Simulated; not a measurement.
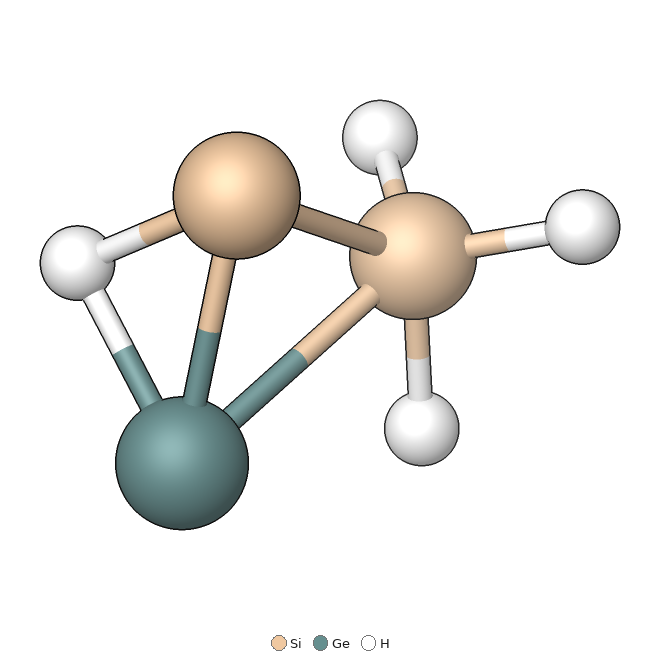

A ball-and-stick model of a molecule.

Computed geometry: PBE0-D4/def2-TZVP optimisation. No frequency run is at hand to confirm it as a minimum.

Identify the structure.

The molecule is GeH4Si2. The point group is C1. Coordination, clear cases only: 1 Si trigonal pyramidal; 1 Ge trigonal pyramidal.

More results for the same structure follow; atom numbers are the same in all pictures, views and colours differ.

Electronic properties

No frequency run is at hand to confirm it as a minimum. Level of theory: RKS PBE0-D4/def2-TZVPP.

**What is the HOMO–LUMO gap?**

3.86 eV.

**Give the dispersion correction at this level.**

−17.3 kJ/mol.

**Give the HOMO energy (Kohn–Sham orbital) at this level.**

−6.01 eV.

Dipole moment

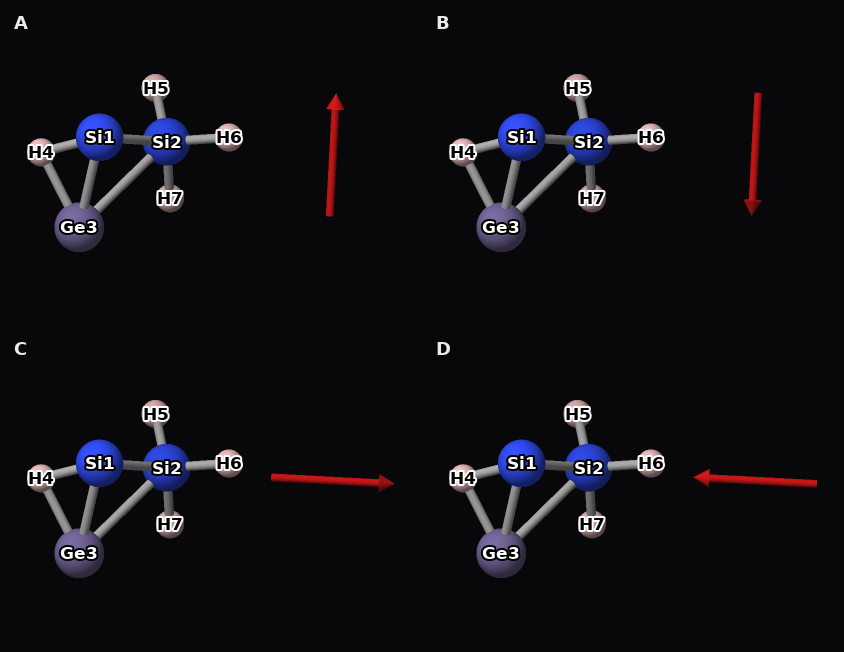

The same molecule four times, each with an arrow. No frequency run is at hand to confirm it as a minimum. Properties computed with RKS PBE0-D4/def2-TZVP.

**Which arrow points along the dipole moment, from the negative to the positive end?**

B. The dipole moment is 0.72 D; it points from the side of H5 to the side of Ge3 (the outermost atoms at the two ends).

Charges

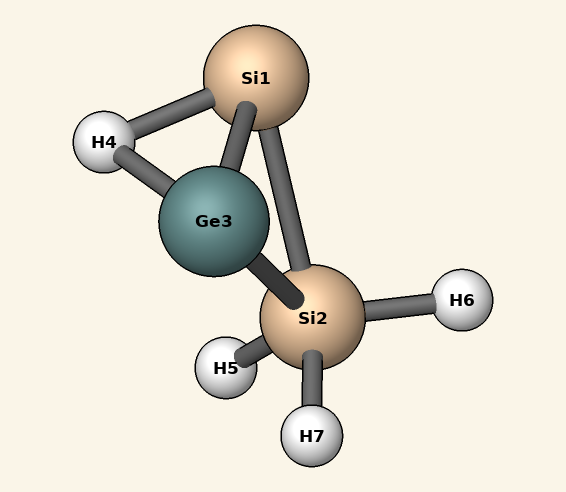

The questions are on Mulliken charges. No frequency run is at hand to confirm it as a minimum. Method: RKS PBE0-D4/def2-TZVP.

**Which atom carries the highest charge (most positive or least negative)?**

Ge3 (0.07 e).

**And the lowest?**

Si1 (−0.12 e).

List the Mulliken charges.

```tsv
atom	value (e)
Si1	−0.12
Si2	−0.02
Ge3	0.07
H4	0.06
H5	0.00
H6	0.00
H7	0.01
```

Mulliken values depend strongly on the basis set and can even reverse the polarity of a bond.

Wall time of the runs with 7 atoms in the input: PBE0-D4/def2-TZVPP, 4.1 s; PBE0-D4/def2-TZVP, 24 s. They ran on 2 threads of Arm Neoverse V2. Launch command: `dft run in.yaml --threads 2 --pin off --events-out ev --progress --plain --max-ram 4352MiB`. This isn't a like-for-like benchmark. The hosts were shared with other jobs. The program was a development build.
